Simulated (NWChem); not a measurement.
Energy and gradient calculation, with input and output: GeNH2F

GeNH2F, computed with B3LYP/6-31G*, RKS (NWChem 7.3.0).

The geometry comes from this level: PBE0-D4/def2-TZVP.

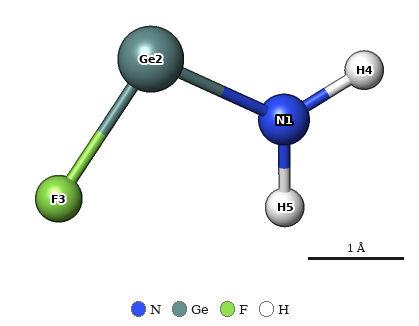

*The structure (ball-and-stick view, seen at a tilt; atoms are numbered from 1 in the order of the input). Sticks mark near contacts.*

Bond lengths as drawn: F–Ge 1.77 Å, Ge–N 1.81 Å and H–N 1.01 Å.

Results in brief:

- outcome: converged
- total energy: −2232.605635 hartree
- basis functions: 64
- largest force: 0.532 eV/Å
- HOMO: −7.33 eV
- LUMO: −1.46 eV
- dipole moment: 2.56 D
- hardware: 1 thread of Intel Xeon (Sapphire Rapids), 16 GiB of memory available, shared host
- wall time: 24 s
- peak memory: 0.13 GiB

Input file:
```python
from ase import Atoms
from ase.calculators.nwchem import NWChem

atoms = Atoms(['N', 'Ge', 'F', 'H', 'H'], positions=[
    [-0.477700, 0.347600, -0.204700],
    [0.434100, -0.305200, 1.217200],
    [1.598300, -1.203900, 0.235500],
    [-1.280100, 0.952600, -0.130600],
    [-0.224500, 0.135300, -1.158700],
])

calc = NWChem(
    label='calc',
    theory='dft',
    memory='2200 mb',
    basis='6-31G*',
    basispar='spherical bse',
    dft={'xc': 'b3lyp', 'mult': '1', 'grid': 'xfine', 'convergence': 'energy 1e-08', 'iterations': '100', 'mulliken': None},
)
atoms.calc = calc

forces = atoms.get_forces()
print(f"energy = {atoms.get_potential_energy():.6f} eV")
print("forces (eV/A):")
for s, f in zip(atoms.symbols, forces):
    print(f"{s:2s} {f[0]:10.5f} {f[1]:10.5f} {f[2]:10.5f}")
print("dipole (e A):", atoms.get_dipole_moment().round(4))
```

File calc.nwi:
```
title "calc"

permanent_dir calc

scratch_dir calc

start calc

geometry units angstrom nocenter noautosym noautoz
  N  -4.7770000000000001e-01 3.4760000000000002e-01 -2.0469999999999999e-01
  Ge 4.3409999999999999e-01 -3.0520000000000003e-01 1.2172000000000001e+00
  F  1.5983000000000001e+00 -1.2039000000000000e+00 2.3549999999999999e-01
  H  -1.2801000000000000e+00 9.5260000000000000e-01 -1.3059999999999999e-01
  H  -2.2450000000000001e-01 1.3530000000000000e-01 -1.1587000000000001e+00
end

memory 2200 mb

basis spherical bse noprint
   * library 6-31G*
end

dft
  xc b3lyp
  mult 1
  grid xfine
  convergence energy 1e-08
  iterations 100
  mulliken
end

task dft gradient
```

Command:
```bash
export ASE_NWCHEM_COMMAND="nwchem PREFIX.nwi > PREFIX.nwo"
python run.py
```

Output:
```
energy = -60752.293780 eV
forces (eV/A):
N    -0.13488    0.09714   -0.18928
Ge    0.16794   -0.11529    0.49113
F     0.10835   -0.08310   -0.08253
H    -0.21988    0.16620    0.02432
H     0.07847   -0.06500   -0.24369
dipole (e A): [-0.4203  0.3141 -0.0932]
```

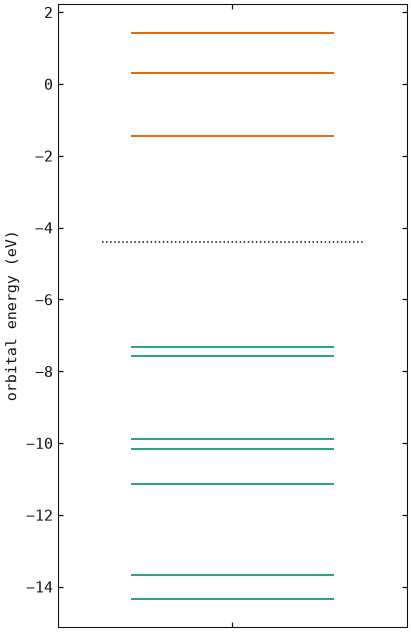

*Orbital energies near the frontier; the dotted line parts filled from empty levels, and levels within 0.02 eV of each other stand side by side.*

Highest filled −7.33 eV, lowest empty −1.46 eV, 5.87 eV apart.

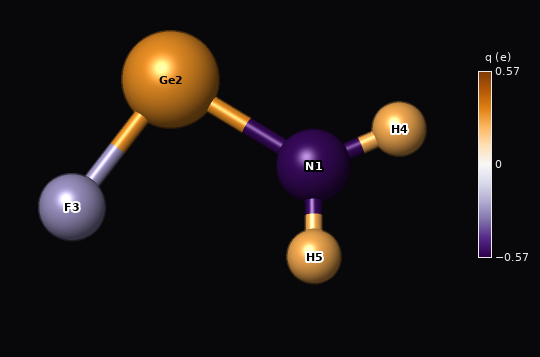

*Löwdin charges, as the colour of each atom (ball-and-stick view, seen at a tilt; atoms are numbered from 1 in the order of the input).*

By element: N −0.54, Ge +0.32, F −0.28 and H +0.25 e.
